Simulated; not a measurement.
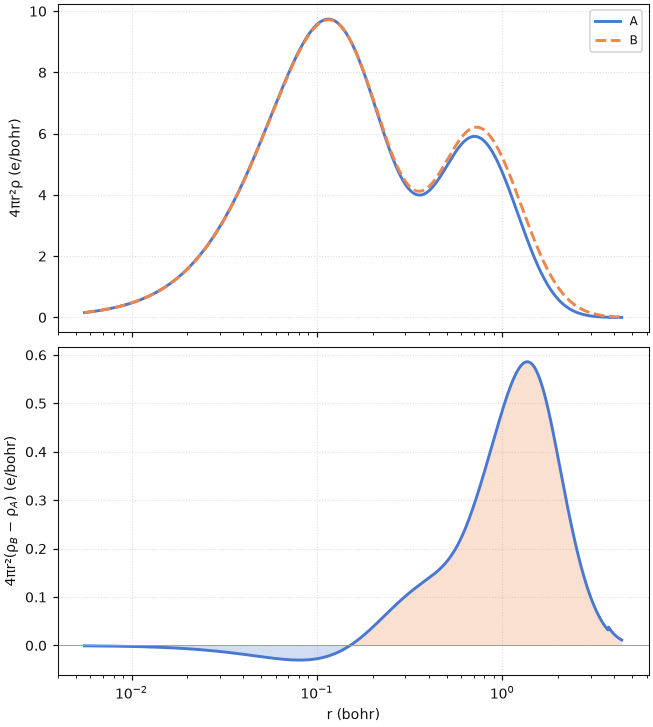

Two charge states of fluorine were computed: F in [He] 2s2 2p5 (high spin); F⁺ in [He] 2s2 2p4 (both spins equally filled). Theory: non-relativistic Kohn-Sham, TPSS, spin-polarised, spherical densities, point nucleus (computed with the in-house radial solver).

The plot shows both radial densities and the radial density of run B less that of run A; on the logarithmic r axis, areas aren't charges.

### Which run is A and which is B? Where does the charge move?

A is F⁺ in [He] 2s2 2p4 (both spins equally filled); B is F in [He] 2s2 2p5 (high spin). B holds 1.0 electrons more than A where the difference is positive (most at r = 1.4 bohr) and hardly less anywhere, a net change of +1. The energy of B less that of A is −20.0 eV.

Of two timed runs behind this, the shorter took 0.2 s of wall time and the longer 0.26 s, on one thread (processor not recorded).
